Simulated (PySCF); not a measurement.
# FeH3S3−: ligand-field states

What do calculations give for the ligand-field states of FeH3S3−?

Computed with PySCF 2.14.0 and routines of our own; the level stands in each step. Atoms count from 0.

## (1) The system as given

7 atoms, charge -1, states of the metal's open shell are computed; geometry from: model geometry, bond lengths from ionic radii.

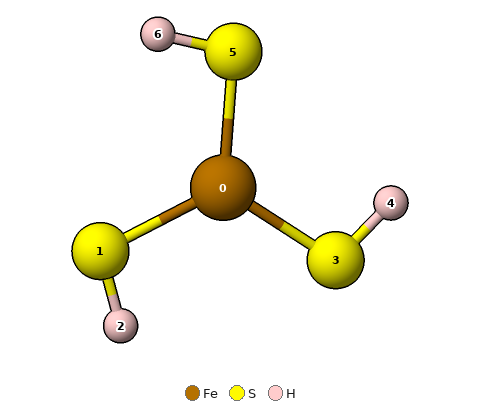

The starting geometry (iron orange, sulfur yellow, hydrogen pink); sticks join atoms by distance alone.

## (2) Ligand-field states: state-averaged CASSCF

The job: settings as JSON, then the geometry in Å.

```
{"job": {"kind": "lf", "basis": {"metal": "x2c-TZVPall", "ligand": "x2c-SVPall"}, "nevpt": true}, "charge": -1, "metal": "Fe", "open_shell": "d6"}
Fe     0.000000     0.000000     0.000000
S      2.340000     0.000000     0.000000
H      2.590000     1.320000     0.000000
S     -1.170000     2.026499     0.000000
H     -2.438154     1.583006     0.000000
S     -1.170000    -2.026499     0.000000
H     -0.151846    -2.903006     0.000000
```

Method: state-averaged CASSCF of the metal d shell, SC-NEVPT2 on the averaged canonical orbitals, state-interaction spin-orbit coupling.

Run with:

```console
$ OMP_NUM_THREADS=1 python lf_run.py task.json out
```

The driver reads the jobs from task.json and runs them one after another.

The log of the run:

```text
basis functions 117, electrons 78, active (6e, 5o)
stage 1: DIIS on the effective Fock matrix, level shift 0.30
cycle   1  E = -2460.1564392027  dE = -2.460e+03  max|g| = 3.680e+00
cycle   2  E = -2465.0031746365  dE = -4.847e+00  max|g| = 2.099e+00
cycle   3  E = -2462.8900184027  dE =  2.113e+00  max|g| = 3.223e+00
cycle   4  E = -2467.4721405631  dE = -4.582e+00  max|g| = 8.349e-01
cycle   5  E = -2468.4305680159  dE = -9.584e-01  max|g| = 1.592e-01
cycle   6  E = -2468.4903324932  dE = -5.976e-02  max|g| = 1.479e-01
cycle   7  E = -2468.4381158797  dE =  5.222e-02  max|g| = 2.683e-01
cycle   8  E = -2468.2313240112  dE =  2.068e-01  max|g| = 4.826e-01
cycle   9  E = -2467.8189181842  dE =  4.124e-01  max|g| = 7.144e-01
cycle  10  E = -2467.3067098142  dE =  5.122e-01  max|g| = 8.887e-01
cycle  11  E = -2466.7784169704  dE =  5.283e-01  max|g| = 1.038e+00
cycle  12  E = -2466.1896417206  dE =  5.888e-01  max|g| = 1.229e+00
cycle  13  E = -2465.7832209925  dE =  4.064e-01  max|g| = 1.351e+00
cycle  14  E = -2465.5990602832  dE =  1.842e-01  max|g| = 1.404e+00
cycle  15  E = -2465.2636653660  dE =  3.354e-01  max|g| = 1.515e+00
stage 2: quasi-Newton rotations from the point of smallest gradient
cycle  17  E = -2468.5250455121  dE = -3.471e-02  max|g| = 1.992e-01
cycle  18  E = -2468.5393756786  dE = -1.433e-02  max|g| = 2.643e-02
cycle  19  E = -2468.5398316186  dE = -4.559e-04  max|g| = 4.371e-03
cycle  20  E = -2468.5398753617  dE = -4.374e-05  max|g| = 7.291e-04
cycle  21  E = -2468.5398781198  dE = -2.758e-06  max|g| = 5.088e-04
cycle  22  E = -2468.5398783841  dE = -2.642e-07  max|g| = 7.840e-05
cycle  23  E = -2468.5398784013  dE = -1.721e-08  max|g| = 2.012e-05
cycle  24  E = -2468.5398784025  dE = -1.232e-09  max|g| = 5.566e-06
converged average energy = -2468.5398784025

 mult deg   label        CASSCF/cm-1   NEVPT2/cm-1
   5   1   5A'                 0.0           0.0
   5   2   5E''             1498.7        2244.7
   5   2   5E'              3858.4        5017.7
   3   2   3E'             21626.3       20681.7
   3   1   3A''            22056.6       21216.1
   3   1   3A''            22170.3       21333.8
   3   2   3E''            21908.5       21549.4
   3   1   3A'             24513.8       21904.7
   3   2   3E''            24658.8       22118.9
   3   2   3E'             22770.2       22267.0
   3   2   3E'             25207.3       23066.2
   3   2   3E''            23281.9       23109.2
   3   1   3A'             23468.3       23308.3
   3   2   3E''            25589.4       23433.6
   3   1   3A''            25924.5       24055.5
   3   1   3A''            26135.0       24207.4
   3   1   3A'             26666.1       24881.4
   3   1   3A'             27294.6       25324.4
   3   2   3E''            27901.1       26193.3
   3   2   3E'             28704.1       27555.9
   3   2   3E'             29339.8       28249.2
   3   1   3A''            29147.2       28362.1
   3   1   3A''            29272.7       28394.6
   1   1   1A'             31250.5       29713.9
   1   1   1A'             31261.4       29729.0
   1   1   1A'             33048.5       31404.7
   1   2   1E''            32404.2       31546.8
   1   2   1E''            33144.3       31629.6
   1   2   1E'             33369.0       32258.9
   1   2   1E'             33119.9       32497.5
   1   1   1A''            33365.5       32785.5
   3   2   3E'             35860.7       32870.3
   1   1   1A''            33519.5       32892.3
   1   1   1A''            34917.5       32942.4
   1   1   1A''            35038.9       33101.0
   3   2   3E''            36297.4       33314.4
   1   2   1E'             34839.9       33335.4
   3   1   3A'             36722.7       33847.4
   1   2   1E''            34961.8       33924.0
   1   1   1A'             35020.8       34067.8
   1   2   1E'             35746.5       34425.5
   1   2   1E'             41253.5       35367.0
   1   1   1A'             39876.1       36418.7
   1   2   1E''            43370.6       38272.5
   1   1   1A'             44737.2       39965.4
   1   1   1A''            46831.7       40857.6
   1   1   1A''            46868.6       40886.3
   1   2   1E'             49821.9       44803.7
   1   2   1E''            51018.2       46472.3
   1   1   1A'             51189.8       46619.6
   3   1   3A''            55861.7       48563.2
   3   1   3A''            55955.2       48688.2
   3   2   3E''            56966.2       49410.9
   3   1   3A'             57934.6       50284.9
   3   2   3E'             58624.8       51842.9
   3   2   3E''            61145.9       54710.7
   3   1   3A'             62541.3       56615.2
   1   2   1E'             65127.6       57380.7
   1   1   1A'             65674.4       58049.0
   1   2   1E''            65784.3       58398.1

spin-orbit levels / cm-1
      0.00  x1  5A' 0.97
     12.99  x2  5A' 0.97
     52.62  x2  5A' 0.99
   2106.53  x2  5E'' 0.99
   2224.68  x2  5E'' 0.98
   2333.57  x2  5E'' 0.98
   2413.25  x1  5E'' 1.00
   2471.89  x1  5E'' 0.97
   2546.71  x2  5E'' 0.99
   4705.42  x2  5E' 1.00
   4917.94  x1  5E' 0.99
   4918.09  x1  5E' 0.99
   5115.77  x2  5E' 0.99
   5301.30  x2  5E' 0.99
   5476.48  x1  5E' 0.99
   5476.50  x1  5E' 0.99
  20653.89  x2  3E' 0.90 3A'' 0.04 3A'' 0.03
  20660.42  x2  3E' 0.95 3E'' 0.04
  20712.50  x1  3E' 0.89 3A'' 0.10
  20715.35  x1  3E' 0.90 3A'' 0.08
  21229.16  x2  3A'' 0.72 3A'' 0.22
  21300.75  x1  3A'' 0.87 3E' 0.10
  21411.27  x1  3A'' 0.88 3E' 0.08
  21420.31  x1  3E'' 1.00
  21420.40  x1  3E'' 1.00
  21435.49  x2  3A'' 0.71 3A'' 0.21 3E' 0.05
  21567.05  x1  3A' 0.66 3E'' 0.32
  21600.71  x2  3A' 0.58 3E'' 0.38
  21665.53  x2  3E'' 0.95 3E' 0.04
  21772.72  x2  3E'' 0.93 3E'' 0.04
```

Run time: 11 s. Hardware: 1 thread of Intel Xeon Platinum 8488C, shared host; peak memory 0.29 GiB.

Key values:

| quantity | value |
| --- | --- |
| spin-orbit constant ζ | 391 cm⁻¹ |

Powder susceptibility:

| T (K) | χT (cm³ K/mol) | μ(eff) |
| --- | --- | --- |
| 2 | 0.802 | 2.53 |
| 5 | 1.901 | 3.90 |
| 10 | 2.812 | 4.74 |
| 20 | 3.283 | 5.12 |
| 30 | 3.428 | 5.24 |
| 50 | 3.524 | 5.31 |
| 75 | 3.557 | 5.33 |
| 100 | 3.570 | 5.34 |
| 150 | 3.588 | 5.36 |
| 200 | 3.604 | 5.37 |
| 250 | 3.622 | 5.38 |
| 300 | 3.640 | 5.39 |

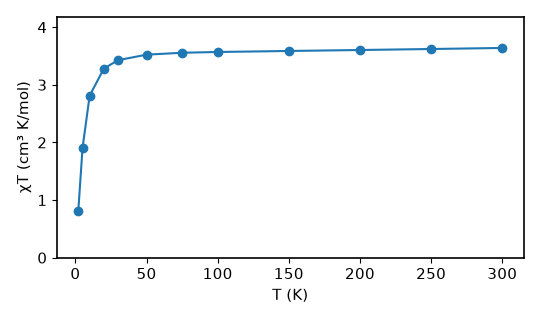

χT against temperature.

## (3) Ligand-field states: state-averaged CASSCF (pyramidal angle at 95°)

The job: settings as JSON, then the geometry in Å.

```
{"job": {"kind": "lf", "basis": {"metal": "x2c-TZVPall", "ligand": "x2c-SVPall"}, "nevpt": true, "reuse": true}, "charge": -1, "metal": "Fe", "open_shell": "d6"}
Fe     0.000000     0.000000     0.000000
S      2.331096     0.000000    -0.203944
H      2.580144     1.320000    -0.225733
S     -1.165548     2.018788    -0.203944
H     -2.433226     1.574470    -0.225733
S     -1.165548    -2.018788    -0.203944
H     -0.146919    -2.894470    -0.225733
```

Level: state-averaged CASSCF of the metal d shell, SC-NEVPT2 on the averaged canonical orbitals, state-interaction spin-orbit coupling.

The log of the run:

```text
basis functions 117, electrons 78, active (6e, 5o)
start from the orbitals of the previous structure
stage 1: DIIS on the effective Fock matrix, level shift 0.30
cycle   1  E = -2468.1137723849  dE = -2.468e+03  max|g| = 7.454e-01
cycle   2  E = -2468.4634593634  dE = -3.497e-01  max|g| = 2.252e-01
cycle   3  E = -2468.4829476966  dE = -1.949e-02  max|g| = 1.323e-01
cycle   4  E = -2468.5222246390  dE = -3.928e-02  max|g| = 9.768e-02
cycle   5  E = -2468.4009773137  dE =  1.212e-01  max|g| = 2.537e-01
cycle   6  E = -2468.2383183670  dE =  1.627e-01  max|g| = 3.929e-01
cycle   7  E = -2467.8660590706  dE =  3.723e-01  max|g| = 6.132e-01
cycle   8  E = -2467.3803128214  dE =  4.857e-01  max|g| = 8.143e-01
cycle   9  E = -2466.6518137645  dE =  7.285e-01  max|g| = 1.048e+00
cycle  10  E = -2466.1371323406  dE =  5.147e-01  max|g| = 1.227e+00
cycle  11  E = -2465.6706580417  dE =  4.665e-01  max|g| = 1.375e+00
cycle  12  E = -2465.2965825570  dE =  3.741e-01  max|g| = 1.483e+00
cycle  13  E = -2465.5579288706  dE = -2.613e-01  max|g| = 1.403e+00
cycle  14  E = -2465.9853330086  dE = -4.274e-01  max|g| = 1.258e+00
cycle  15  E = -2466.1555597249  dE = -1.702e-01  max|g| = 1.201e+00
stage 2: quasi-Newton rotations from the point of smallest gradient
cycle  17  E = -2468.5334255918  dE = -1.120e-02  max|g| = 1.124e-01
cycle  18  E = -2468.5381596959  dE = -4.734e-03  max|g| = 1.299e-02
cycle  19  E = -2468.5383323134  dE = -1.726e-04  max|g| = 2.893e-03
cycle  20  E = -2468.5383526422  dE = -2.033e-05  max|g| = 5.945e-04
cycle  21  E = -2468.5383541882  dE = -1.546e-06  max|g| = 2.265e-04
cycle  22  E = -2468.5383542864  dE = -9.818e-08  max|g| = 6.452e-05
cycle  23  E = -2468.5383542981  dE = -1.170e-08  max|g| = 2.216e-05
cycle  24  E = -2468.5383542996  dE = -1.471e-09  max|g| = 5.376e-06
converged average energy = -2468.5383542996

 mult deg   label        CASSCF/cm-1   NEVPT2/cm-1
   5   1   5A                  0.0           0.0
   5   2   5E               1465.5        2181.7
   5   2   5E               3834.0        5004.2
   3   2   3E              21536.8       20535.3
   3   1   3A              21960.4       20895.7
   3   1   3A              22033.1       21192.4
   3   2   3E              21792.1       21297.0
   3   1   3A              24511.7       21952.8
   3   2   3E              24572.4       22026.9
   3   2   3E              22710.8       22130.8
   3   2   3E              23243.3       22947.1
   3   2   3E              25200.1       23258.2
   3   1   3A              23512.1       23460.8
   3   2   3E              25846.5       23827.7
   3   1   3A              25809.3       23870.7
   3   1   3A              26150.1       24202.3
   3   1   3A              26628.1       24878.9
   3   1   3A              27288.4       25338.0
   3   2   3E              27793.8       26061.6
   3   2   3E              28667.1       27514.1
   3   2   3E              29362.7       28279.5
   3   1   3A              29182.7       28405.1
   3   1   3A              29302.3       28436.8
   1   1   1A              31125.8       29475.5
   1   1   1A              31129.6       29486.6
   1   1   1A              32536.2       30753.8
   1   2   1E              32642.4       31238.6
   1   2   1E              32287.3       31330.5
   1   2   1E              33325.5       32089.9
   1   2   1E              33365.3       32515.7
   3   2   3E              35730.3       32653.2
   1   1   1A              33489.3       32663.8
   1   1   1A              33511.7       32871.9
   1   1   1A              34944.9       33058.6
   3   2   3E              36364.2       33449.5
   1   2   1E              34976.8       33626.6
   3   1   3A              36654.4       33754.3
   1   1   1A              34873.7       33846.0
   1   2   1E              34931.8       33932.3
   1   1   1A              35453.2       33952.6
   1   2   1E              35834.5       34564.3
   1   2   1E              41195.4       35307.8
   1   1   1A              39919.6       36519.7
   1   2   1E              43425.9       38346.1
   1   1   1A              44622.5       39815.4
   1   1   1A              46849.7       40888.2
   1   1   1A              46906.4       40951.4
   1   2   1E              49784.5       44760.7
   1   2   1E              50968.7       46412.5
   1   1   1A              51121.2       46531.3
   3   1   3A              55885.2       48599.5
   3   1   3A              55944.0       48664.3
   3   2   3E              56943.1       49373.0
   3   1   3A              57904.5       50258.7
   3   2   3E              58597.3       51822.4
   3   2   3E              61055.5       54582.6
   3   1   3A              62460.2       56504.4
   1   2   1E              64929.5       57134.8
   1   1   1A              65371.4       57814.4
   1   2   1E              65807.4       58570.2

spin-orbit levels / cm-1
      0.00  x1  5A 0.97
     13.19  x2  5A 0.97
     53.48  x2  5A 0.99
   2052.57  x1  5E 0.99
   2052.59  x1  5E 0.99
   2168.05  x2  5E 0.98
   2272.85  x2  5E 0.98
   2347.05  x1  5E 1.00
   2406.61  x1  5E 0.96
   2473.88  x2  5E 0.99
   4705.07  x2  5E 1.00
   4910.47  x1  5E 0.99
   4911.07  x1  5E 0.99
   5103.37  x2  5E 0.99
   5284.88  x2  5E 0.99
   5456.81  x1  5E 0.99
   5456.83  x1  5E 0.99
  20495.71  x2  3E 0.86 3A 0.09 3E 0.03
  20507.01  x2  3E 0.94 3E 0.05
  20531.25  x1  3E 0.79 3A 0.20
  20590.52  x1  3E 0.92 3A 0.07
  20943.53  x2  3A 0.80 3A 0.07 3E 0.06
  20988.90  x1  3A 0.73 3E 0.19
  21162.72  x1  3E 0.80 3A 0.18
  21193.61  x1  3E 0.97
  21251.84  x2  3A 0.79 3E 0.09 3A 0.06
  21287.71  x1  3A 0.72 3E 0.19 3E 0.05
  21420.64  x2  3E 0.82 3A 0.08 3E 0.04
  21510.42  x2  3E 0.73 3E 0.11 3E 0.04
  21659.07  x1  3A 0.65 3E 0.27
```

Run time: 6.5 s. Hardware: 1 thread of Intel Xeon Platinum 8488C, shared host; peak memory 0.3 GiB.

In short:

| quantity | value |
| --- | --- |
| spin-orbit constant ζ | 391 cm⁻¹ |

Powder susceptibility:

| T (K) | χT (cm³ K/mol) | μ(eff) |
| --- | --- | --- |
| 2 | 0.792 | 2.52 |
| 20 | 3.287 | 5.13 |
| 100 | 3.581 | 5.35 |
| 300 | 3.652 | 5.40 |

## (4) Ligand-field states: state-averaged CASSCF (pyramidal angle at 100°)

The job: settings as JSON, then the geometry in Å.

```
{"job": {"kind": "lf", "basis": {"metal": "x2c-TZVPall", "ligand": "x2c-SVPall"}, "nevpt": true, "reuse": true}, "charge": -1, "metal": "Fe", "open_shell": "d6"}
Fe     0.000000     0.000000     0.000000
S      2.304450     0.000000    -0.406337
H      2.550652     1.320000    -0.449749
S     -1.152225     1.995712    -0.406337
H     -2.418480     1.548929    -0.449749
S     -1.152225    -1.995712    -0.406337
H     -0.132173    -2.868929    -0.449749
```

Level: state-averaged CASSCF of the metal d shell, SC-NEVPT2 on the averaged canonical orbitals, state-interaction spin-orbit coupling.

The log of the run:

```text
basis functions 117, electrons 78, active (6e, 5o)
start from the orbitals of the previous structure
stage 1: DIIS on the effective Fock matrix, level shift 0.30
cycle   1  E = -2468.1256645742  dE = -2.468e+03  max|g| = 6.321e-01
cycle   2  E = -2468.4604967283  dE = -3.348e-01  max|g| = 2.248e-01
cycle   3  E = -2468.4774877518  dE = -1.699e-02  max|g| = 1.224e-01
cycle   4  E = -2468.5183952985  dE = -4.091e-02  max|g| = 9.661e-02
cycle   5  E = -2468.3959269770  dE =  1.225e-01  max|g| = 2.519e-01
cycle   6  E = -2468.2320578834  dE =  1.639e-01  max|g| = 3.886e-01
cycle   7  E = -2467.8585003433  dE =  3.736e-01  max|g| = 6.194e-01
cycle   8  E = -2467.3446514538  dE =  5.138e-01  max|g| = 8.251e-01
cycle   9  E = -2466.5873068396  dE =  7.573e-01  max|g| = 1.068e+00
cycle  10  E = -2466.0730701442  dE =  5.142e-01  max|g| = 1.242e+00
cycle  11  E = -2465.5992142788  dE =  4.739e-01  max|g| = 1.390e+00
cycle  12  E = -2465.1448508141  dE =  4.544e-01  max|g| = 1.519e+00
cycle  13  E = -2464.6915782907  dE =  4.533e-01  max|g| = 1.629e+00
cycle  14  E = -2464.2490128732  dE =  4.426e-01  max|g| = 1.818e+00
cycle  15  E = -2465.2270734228  dE = -9.781e-01  max|g| = 1.485e+00
stage 2: quasi-Newton rotations from the point of smallest gradient
cycle  17  E = -2468.5287742561  dE = -1.038e-02  max|g| = 1.120e-01
cycle  18  E = -2468.5335490409  dE = -4.775e-03  max|g| = 1.157e-02
cycle  19  E = -2468.5337129801  dE = -1.639e-04  max|g| = 3.131e-03
cycle  20  E = -2468.5337338778  dE = -2.090e-05  max|g| = 6.492e-04
cycle  21  E = -2468.5337354071  dE = -1.529e-06  max|g| = 2.326e-04
cycle  22  E = -2468.5337355113  dE = -1.042e-07  max|g| = 5.863e-05
cycle  23  E = -2468.5337355226  dE = -1.136e-08  max|g| = 1.909e-05
cycle  24  E = -2468.5337355240  dE = -1.400e-09  max|g| = 5.396e-06
converged average energy = -2468.5337355240

 mult deg   label        CASSCF/cm-1   NEVPT2/cm-1
   5   1   5A                  0.0           0.0
   5   2   5E               1368.0        2001.8
   5   2   5E               3766.2        4965.7
   3   1   3A              21481.4       20004.3
   3   2   3E              21245.3       20032.2
   3   2   3E              21501.0       20687.7
   3   1   3A              21959.2       21116.9
   3   2   3E              22568.4       21813.4
   3   2   3E              24389.5       21951.3
   3   1   3A              24607.1       22544.4
   3   2   3E              23147.7       22655.4
   3   1   3A              23442.4       23129.9
   3   1   3A              25502.7       23395.4
   3   2   3E              25362.5       23768.5
   3   1   3A              26089.8       24050.9
   3   2   3E              26257.3       24504.6
   3   1   3A              26591.8       24959.7
   3   1   3A              27259.3       25343.9
   3   2   3E              27511.6       25714.1
   3   2   3E              28558.3       27389.5
   1   1   1A              30610.3       28364.1
   3   2   3E              29421.3       28378.0
   3   1   3A              29281.2       28534.2
   3   1   3A              29375.7       28548.1
   1   1   1A              30772.7       28856.3
   1   1   1A              31913.5       30048.0
   1   2   1E              31791.9       30119.9
   1   2   1E              32164.3       30856.7
   1   2   1E              33214.9       31902.5
   3   2   3E              35455.2       32239.2
   1   1   1A              33470.4       32489.4
   1   2   1E              33410.9       32528.3
   1   1   1A              33484.4       32816.1
   1   1   1A              34997.6       33320.8
   3   1   3A              36456.1       33486.8
   3   2   3E              36455.2       33628.3
   1   1   1A              34729.3       33779.4
   1   2   1E              34858.9       33853.9
   1   2   1E              35191.8       34153.3
   1   1   1A              36038.7       34891.4
   1   2   1E              36081.7       34961.3
   1   2   1E              41038.3       35147.4
   1   1   1A              40037.8       36807.7
   1   2   1E              43574.5       38557.5
   1   1   1A              44298.6       39408.0
   1   1   1A              46903.1       40983.9
   1   1   1A              47011.6       41131.3
   1   2   1E              49676.5       44642.2
   1   2   1E              50823.7       46240.5
   1   1   1A              50921.0       46276.0
   3   1   3A              55909.1       48592.2
   3   1   3A              55952.7       48708.8
   3   2   3E              56867.9       49258.2
   3   1   3A              57817.4       50184.2
   3   2   3E              58522.8       51777.1
   3   2   3E              60796.2       54238.7
   3   1   3A              62224.1       56167.4
   1   2   1E              64503.3       56586.0
   1   1   1A              64874.1       57206.6
   1   2   1E              65744.9       58618.6

spin-orbit levels / cm-1
      0.00  x1  5A 0.96 5E 0.03
     13.70  x2  5A 0.97
     55.65  x2  5A 0.98
   1898.89  x1  5E 0.99
   1899.00  x1  5E 0.99
   2006.38  x2  5E 0.98
   2098.88  x2  5E 0.98
   2157.50  x1  5E 1.00
   2219.92  x1  5E 0.96 5A 0.03
   2266.39  x2  5E 0.98
   4703.73  x2  5E 0.99
   4889.33  x1  5E 0.99
   4891.27  x1  5E 0.99
   5068.02  x2  5E 0.99
   5237.60  x2  5E 0.99
   5399.73  x1  5E 0.99
   5399.75  x1  5E 0.99
  19861.75  x1  3A 0.59 3E 0.40
  19890.27  x2  3A 0.49 3E 0.48
  19999.62  x2  3E 0.94 3E 0.05
  20139.41  x1  3E 0.98
  20217.37  x2  3A 0.47 3E 0.46 3E 0.04
  20264.55  x1  3E 0.58 3A 0.38
  20600.27  x1  3E 0.94 3A 0.05
  20652.29  x1  3E 0.98
  20763.57  x2  3E 0.86 3A 0.07 3E 0.05
  20861.68  x2  3E 0.91 3E 0.05
  21189.69  x1  3A 0.89 3E 0.05 3E 0.03
  21198.28  x2  3A 0.90 3E 0.06
  21614.01  x2  3E 0.85 3E 0.10
```

Wall time 6.3 s (1 thread of Intel Xeon Platinum 8488C, shared host); peak memory 0.3 GiB.

Key values:

| quantity | value |
| --- | --- |
| spin-orbit constant ζ | 391 cm⁻¹ |

Powder susceptibility:

| T (K) | χT (cm³ K/mol) | μ(eff) |
| --- | --- | --- |
| 2 | 0.771 | 2.48 |
| 20 | 3.301 | 5.14 |
| 100 | 3.613 | 5.38 |
| 300 | 3.688 | 5.43 |

(Continued in part 2 of 2.)
